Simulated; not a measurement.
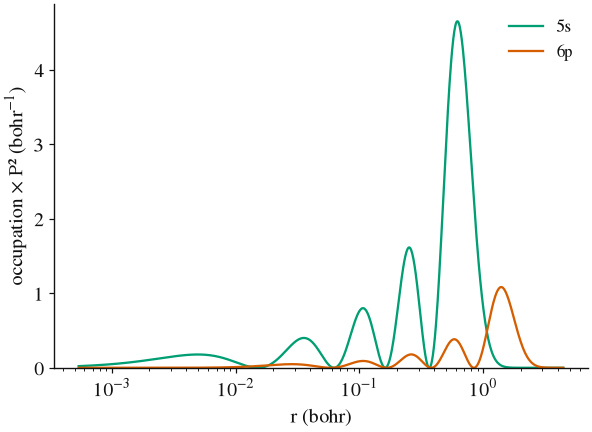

The neptunium ion Np¹²⁺; electrons: [Xe] 4f14 5d10 6s2 6p1. Theory: scalar-relativistic Kohn-Sham, PBE, spin-unpolarised, spherical densities, point nucleus (computed with the in-house radial solver).

The plot shows the radial probability densities P² of 5s and 6p, each times its occupation.

Q: What does the plot show?

Answer: 5s: outer maximum at 0.618 bohr, ⟨r⟩ = 0.648 bohr, 4 nodes, eigenvalue −512.9 eV; 6p: outer maximum at 1.40 bohr, ⟨r⟩ = 1.44 bohr, 4 nodes, eigenvalue −177.2 eV.

Time and hardware: the run behind this took 0.17 s (wall time) on one thread (processor not recorded).
